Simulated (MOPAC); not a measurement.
# C2H6BI (SMILES CB(C)I): PM6-D3

Aim: the adiabatic ionisation energy of C2H6BI at PM6-D3, from 2 runs. 

The calculation is run with MOPAC 23.2.5.

## 1. The molecule

The species is C2H6BI (10 atoms), meant as a singlet with charge 0. SMILES: `CB(C)I`. All atoms were displaced at random from a relaxed shape. The run starts from this shape.

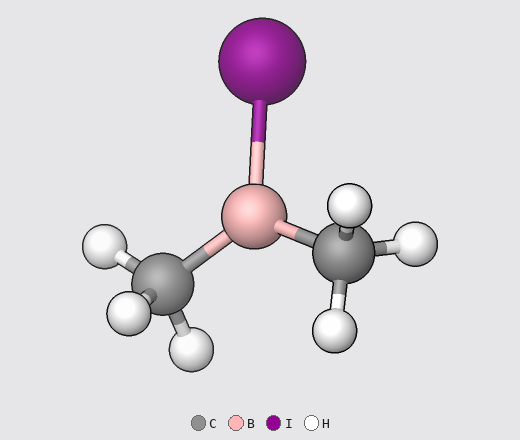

Viewed from a chosen angle; carbon grey, boron pink, iodine purple, hydrogen white.

## 2. A geometry optimisation at PM6-D3

c2h6bi.mop

```
pm6-d3 cycles=300 mullik disp gnorm=0.02 precise aux(precision=9) threads=1
PM6-D3 optimise

C     -0.431123     1.201633    -0.604549
B     -0.262746    -0.311055    -0.253139
C      0.716904    -0.862627     0.826790
I     -1.483966    -1.778179    -1.277814
H     -1.139499     1.425876    -1.411466
H     -0.720745     1.736797     0.289607
H      0.569901     1.575431    -0.868375
H      1.293074    -0.074077     1.296917
H      0.153519    -1.416973     1.587269
H      1.381068    -1.563600     0.384695
```

Launch:

```sh
$ mopac c2h6bi.mop
```

c2h6bi.out:

```text
MOPAC v23.2.5
PM6-D3 CALCULATION RESULTS
[...]
 *  GNORM      - EXIT WHEN GRADIENT NORM DROPS BELOW 0.020
[...]
           Empirical Formula: C2 H6 B I  =    10 atoms
      MOLECULAR POINT GROUP   :   Cs
[...]
 CYCLE:     1 TIME:   0.008 TIME LEFT:  2.00D  GRAD.:    31.976 HEAT: -16.38347
[...]
 CYCLE:    28 TIME:   0.000 TIME LEFT:  2.00D  GRAD.:     0.019 HEAT: -17.05458
[...]
     SCF FIELD WAS ACHIEVED
[...]
                              SUM =        -17.05458 KCAL/MOL = FINAL HEAT OF FORMATION
          TOTAL ENERGY            =       -631.57103 EV
          ELECTRONIC ENERGY       =      -1908.01938 EV
          CORE-CORE REPULSION     =       1276.44835 EV
          COSMO AREA              =        128.87 SQUARE ANGSTROMS
          COSMO VOLUME            =        119.43 CUBIC ANGSTROMS
          GRADIENT NORM           =          0.01867          =       0.00590 PER ATOM
          IONIZATION POTENTIAL    =          9.321959 EV
          HOMO LUMO ENERGIES (EV) =         -9.322 -0.753
          NO. OF FILLED LEVELS    =         12
          MOLECULAR WEIGHT        =        167.7839         POINT GROUP:  Cs
[...]
                             CARTESIAN COORDINATES
   1    C       -0.423137405     1.189472487    -0.603649591
   2    B       -0.260216332    -0.313129474    -0.236390697
   3    C        0.722914569    -0.860665784     0.839312165
   4    I       -1.490624036    -1.773148965    -1.288312428
   5    H       -1.146502166     1.388082201    -1.397030525
   6    H       -0.734824374     1.729431611     0.297613524
   7    H        0.553700428     1.576725718    -0.913784737
   8    H        1.293876768    -0.051171639     1.298418204
   9    H        0.170904358    -1.395785065     1.619942826
  10    H        1.418272096    -1.578268038     0.390107949
           Empirical Formula: C2 H6 B I  =    10 atoms
[...]
              NET ATOMIC CHARGES AND DIPOLE CONTRIBUTIONS
  ATOM NO.   TYPE          CHARGE      No. of ELECS.   s-Pop       p-Pop       d-Pop
    1          C          -0.592425        4.5924     1.09532     3.49711
    2          B           0.409016        2.5910     1.03867     1.55232
    3          C          -0.597167        4.5972     1.09552     3.50165
    4          I          -0.291303        7.2913     1.96560     5.32325     0.00245
    5          H           0.179651        0.8203     0.82035
    6          H           0.178428        0.8216     0.82157
    7          H           0.177709        0.8223     0.82229
    8          H           0.165972        0.8340     0.83403
    9          H           0.185059        0.8149     0.81494
   10          H           0.185060        0.8149     0.81494
 DIPOLE           X         Y         Z       TOTAL
 POINT-CHG.     2.003     2.291     1.740     3.505
 HYBRID        -0.186    -0.270    -0.146     0.359
 SUM            1.817     2.021     1.594     3.150
[...]
 * JOB ENDED NORMALLY *
[...]
```

It took 0.08 s on 1 thread of Intel Xeon 6975P-C (Granite Rapids), shared host.

Step by step:

```tsv
step	energy from the first frame kept (eV)	largest force (eV/Å)
0	0.0000	0.9248
2	-0.0200	0.4529
4	-0.0268	0.1327
6	-0.0273	0.0879
8	-0.0278	0.0581
10	-0.0285	0.0340
12	-0.0289	0.0224
14	-0.0290	0.0271
16	-0.0291	0.0039
18	-0.0291	0.0014
20	-0.0291	0.0015
22	-0.0291	0.0006
24	-0.0291	0.0006
26	-0.0291	0.0006
27	-0.0291	0.0004
```

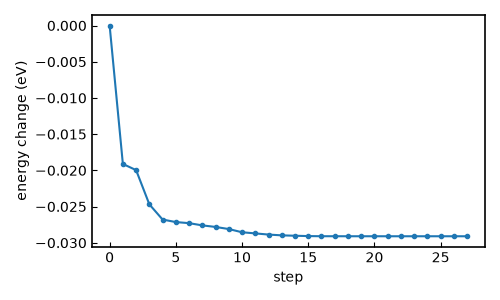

Energy along the run.

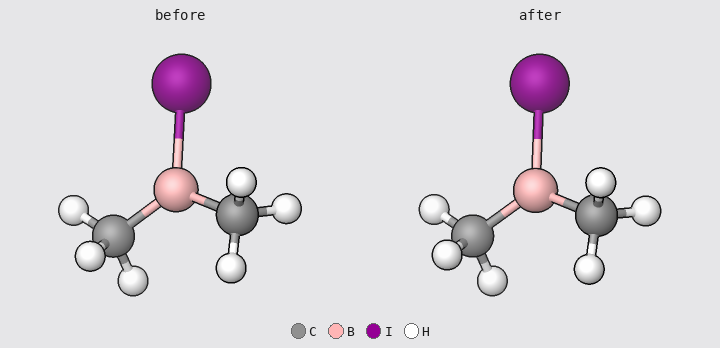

Before and after, at one scale.

After the run. Bond lengths: C1–B2 1.555 Å, B2–C3 1.557 Å, B2–I4 2.180 Å, C1–H5 1.092 Å, C1–H6 1.096 Å, C1–H7 1.096 Å, C3–H8 1.092 Å, C3–H9 1.096 Å, C3–H10 1.096 Å. Some angles: C1–B2–C3 124.7°, C1–B2–I4 118.3°, C3–B2–I4 117.0°, B2–C1–H5 114.6°, B2–C1–H6 108.2°, B2–C1–H7 108.4°, B2–C3–H8 111.1°, B2–C3–H9 110.2°, B2–C3–H10 110.4°, H5–C1–H6 108.6°.

## 3. The doublet cation: a geometry optimisation at PM6-D3

c2h6bi.mop

```
DOUBLET UHF CYCLES=300 CHARGE=1 GNORM=0.05 DISP PM6-D3 AUX(PRECISION=6) THREADS=1
C2H6BI optimise

C     -0.423137 1     1.189472 1    -0.603650 1
B     -0.260216 1    -0.313129 1    -0.236391 1
C      0.722915 1    -0.860666 1     0.839312 1
I     -1.490624 1    -1.773149 1    -1.288312 1
H     -1.146502 1     1.388082 1    -1.397031 1
H     -0.734824 1     1.729432 1     0.297614 1
H      0.553700 1     1.576726 1    -0.913785 1
H      1.293877 1    -0.051172 1     1.298418 1
H      0.170904 1    -1.395785 1     1.619943 1
H      1.418272 1    -1.578268 1     0.390108 1
```

Launch:

```sh
$ mopac c2h6bi.mop
```

c2h6bi.out, shortened:

```text
MOPAC v23.2.5
PM6-D3 CALCULATION RESULTS
[...]
 *  GNORM      - EXIT WHEN GRADIENT NORM DROPS BELOW 0.050
[...]
           Empirical Formula: C2 H6 B I  =    10 atoms
      MOLECULAR POINT GROUP   :   Cs
[...]
 CYCLE:     1 TIME:   0.008 TIME LEFT:  2.00D  GRAD.:    76.922 HEAT:  186.1573
[...]
 CYCLE:    46 TIME:   0.000 TIME LEFT:  2.00D  GRAD.:     0.047 HEAT:  180.2269
[...]
     SCF FIELD WAS ACHIEVED
[...]
                              SUM =        180.22671 KCAL/MOL = FINAL HEAT OF FORMATION
          TOTAL ENERGY            =       -623.02150 EV
          ELECTRONIC ENERGY       =      -1884.98024 EV
          CORE-CORE REPULSION     =       1261.95874 EV
          COSMO AREA              =        129.59 SQUARE ANGSTROMS
          COSMO VOLUME            =        119.81 CUBIC ANGSTROMS
          GRADIENT NORM           =          0.04681          =       0.01480 PER ATOM
          IONIZATION POTENTIAL    =         15.045106 EV
          ALPHA SOMO LUMO (EV)    =        -15.810 -5.532
          BETA  SOMO LUMO (EV)    =        -15.045 -7.708
          NO. OF ALPHA ELECTRONS  =         12
          NO. OF BETA  ELECTRONS  =         11
          MOLECULAR WEIGHT        =        167.7839         POINT GROUP:  Cs
[...]
                             CARTESIAN COORDINATES
[...]
              NET ATOMIC CHARGES AND DIPOLE CONTRIBUTIONS
  ATOM NO.   TYPE          CHARGE      No. of ELECS.   s-Pop       p-Pop       d-Pop
    1          C          -0.662998        4.6630     1.10154     3.56146
    2          B           0.728751        2.2712     1.04572     1.22553
    3          C          -0.668184        4.6682     1.10156     3.56662
    4          I           0.253778        6.7462     1.98033     4.76313     0.00277
    5          H           0.210920        0.7891     0.78908
    6          H           0.231492        0.7685     0.76851
    7          H           0.231500        0.7685     0.76850
    8          H           0.226406        0.7736     0.77359
    9          H           0.223613        0.7764     0.77639
   10          H           0.224721        0.7753     0.77528
 DIPOLE           X         Y         Z       TOTAL
 POINT-CHG.     3.776     4.307     3.244     6.583
 HYBRID        -0.350    -0.410    -0.301     0.618
 SUM            3.426     3.897     2.943     5.965
[...]
 * JOB ENDED NORMALLY *
[...]
```

Run time: 0.14 s. Hardware: 1 thread of Intel Xeon 6975P-C (Granite Rapids), shared host.

The path in brief:

```tsv
step	energy from the first frame kept (eV)	largest force (eV/Å)
0	0.0000	2.5398
2	-0.1698	0.8405
4	-0.2007	0.3011
6	-0.2174	0.7444
8	-0.2315	0.1325
10	-0.2428	0.2010
12	-0.2513	0.1264
14	-0.2543	0.0755
16	-0.2556	0.0337
18	-0.2563	0.0311
20	-0.2564	0.0180
22	-0.2565	0.0178
24	-0.2566	0.0196
26	-0.2567	0.0829
28	-0.2568	0.0114
30	-0.2569	0.0110
32	-0.2569	0.0104
34	-0.2570	0.0079
36	-0.2571	0.0059
38	-0.2571	0.0030
40	-0.2571	0.0037
42	-0.2571	0.0039
44	-0.2572	0.0020
45	-0.2572	0.0012
```

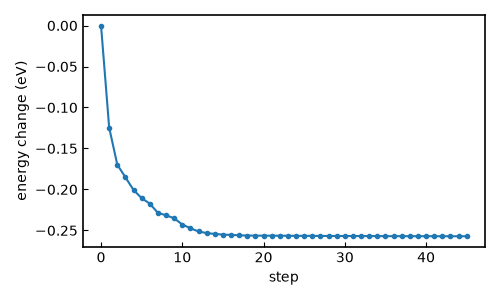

Energy along the run.

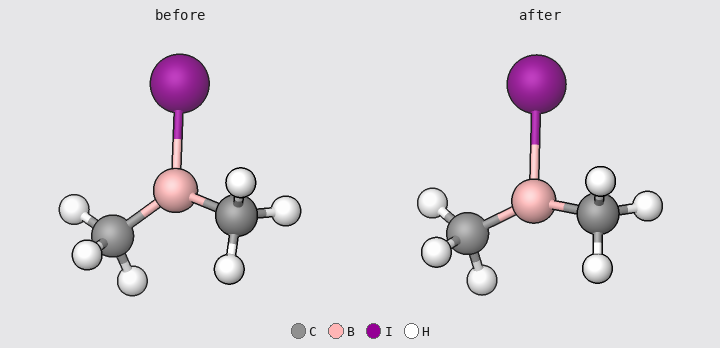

Before and after, at one scale.

After the run. Bond lengths: C1–B2 1.521 Å, B2–C3 1.520 Å, B2–I4 2.388 Å, C1–H5 1.096 Å, C1–H6 1.109 Å, C1–H7 1.109 Å, C3–H8 1.108 Å, C3–H9 1.102 Å, C3–H10 1.103 Å. Some angles: C1–B2–C3 144.7°, C1–B2–I4 106.7°, C3–B2–I4 108.6°, B2–C1–H5 120.2°, B2–C1–H6 108.2°, B2–C1–H7 108.2°, B2–C3–H8 108.3°, B2–C3–H9 114.5°, B2–C3–H10 113.9°, H5–C1–H6 106.5°.

## 4. Summary of results

At PM6-D3:

| quantity | value |
| --- | --- |
| run 1, PM6-D3: total energy at the end | -23.20981 Eh |
| run 1, PM6-D3: dipole moment | 3.15 D |
| run 1, PM6-D3: HOMO energy | -9.32 eV |
| run 1, PM6-D3: LUMO energy | -0.75 eV |
| run 1, PM6-D3: HOMO–LUMO gap | 8.57 eV |
| run 1, PM6-D3: dispersion energy | -8.39 kJ/mol |
| run 1, PM6-D3: heat of formation | -17.1 kcal/mol |
| doublet cation: total energy at the end | -22.89562 Eh |
| doublet cation: HOMO energy (over α and β) | -15.04 eV |
| doublet cation: LUMO energy (over α and β) | -7.71 eV |
| doublet cation: dispersion energy | -7.87 kJ/mol |
| doublet cation: heat of formation | 180.2 kcal/mol |
| doublet cation: ⟨S²⟩ | 0.759 |
| adiabatic ionisation energy (to the doublet cation, no zero-point term) | 8.555 eV |

In words: The adiabatic ionisation energy (to the doublet cation, no zero-point term) is 8.55 eV (197 kcal/mol). The optimisation (run 1, PM6-D3) took 27 steps and changed the energy by -0.029 eV. Mulliken charges (run 1, PM6-D3) run from -0.77 on C3 to +0.47 on B2. The optimisation (doublet cation) took 45 steps and changed the energy by -0.257 eV.
